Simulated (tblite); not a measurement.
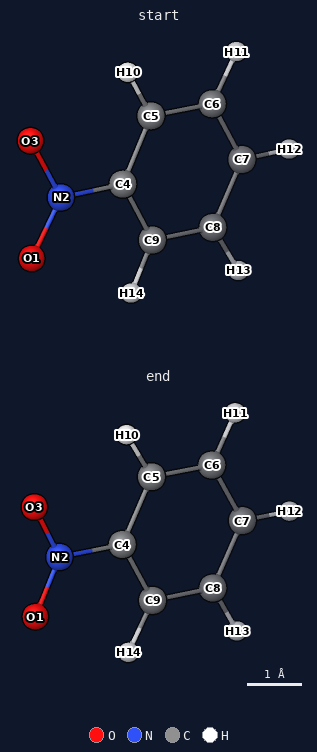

The structure of C$_{6}$H$_{5}$NO$_{2}$ before (top) and after (bottom) a relaxation, at one scale.

The picture is a ball-and-stick view, seen at a tilt.

The calculation used tblite 0.8.0, GFN2-xTB geometry optimisation, gas phase. 

What changed between the two?

Answer. The energy falls by 0.938 eV in 21 geometry steps. The atom that moves furthest after the best rigid fit is O3 (0.14 Å). Largest moves by element: O 0.14 Å, H 0.07 Å, N 0.04 Å, C 0.02 Å. Among the contacts that change: N2–O3 1.396 → 1.213 Å, O1–N2 1.275 → 1.212 Å, C8–H13 1.107 → 1.079 Å, N2–C4 1.420 → 1.442 Å. Among the angles between lasting bonds that change: O1–N2–O3 119.4° → 124.7°, O1–N2–C4 122.5° → 117.7°, C4–C9–H14 123.3° → 119.3°.

The GFN2-xTB geometry optimisation behind this (14 atoms in its input) took 0.11 s (wall time) on one thread of Arm Neoverse V1, with a peak memory of 0.18 GiB. The host was shared, so the time is rough.
